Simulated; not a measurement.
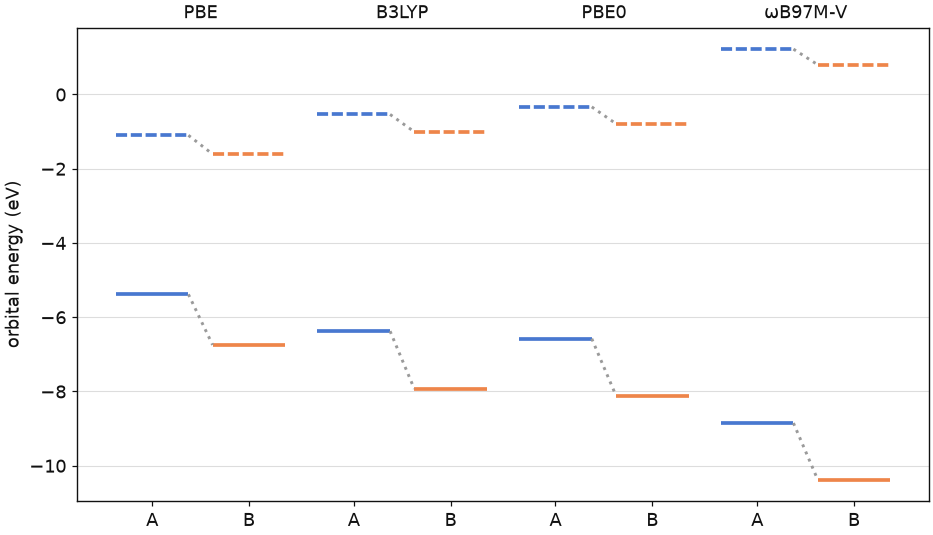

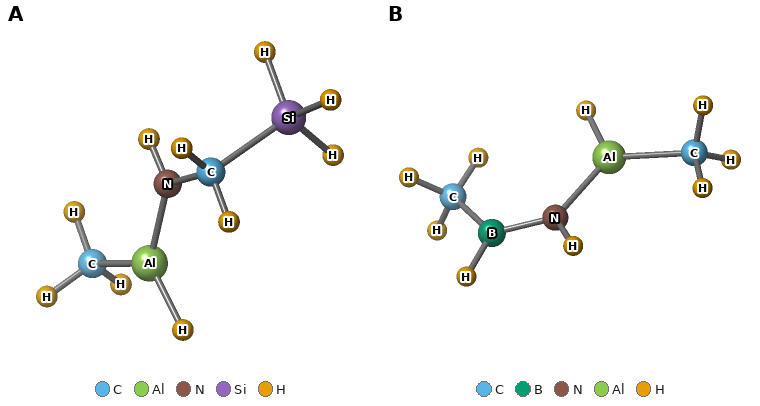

One change: A, C₂H₁₀AlNSi (SMILES [CH3][AlH][NH]C[SiH3]), becomes B, C₂H₉AlBN (SMILES CB[NH][AlH][CH3]). CH₅Si (bound through C) on N is replaced by CH₄B (bound through B). HOMO (solid) and LUMO (dashed) computed in def2-TZVPP at PBE0-D4/def2-TZVP geometries, both minima by their frequencies, gas phase. Empty levels above zero depend strongly on the basis.

### What does the change do to HOMO and LUMO?

PBE: the HOMO falls by 1.36 eV, the LUMO falls by 0.51 eV, and the separation goes from 4.28 to 5.14 eV. B3LYP: the HOMO falls by 1.55 eV, the LUMO falls by 0.47 eV, and the separation goes from 5.84 to 6.92 eV. PBE0: the HOMO falls by 1.53 eV, the LUMO falls by 0.45 eV, and the separation goes from 6.24 to 7.32 eV. ωB97M-V: the HOMO falls by 1.52 eV, the LUMO falls by 0.42 eV, and the separation goes from 10.07 to 11.18 eV.

### Do the functionals agree on the effect?

They agree on the direction for both levels; the HOMO shift lies between −1.55 and −1.36 eV and the LUMO shift between −0.51 and −0.42 eV, while the separations themselves differ by up to 6.0 eV between functionals.

Caveats: one conformer of each flexible molecule.
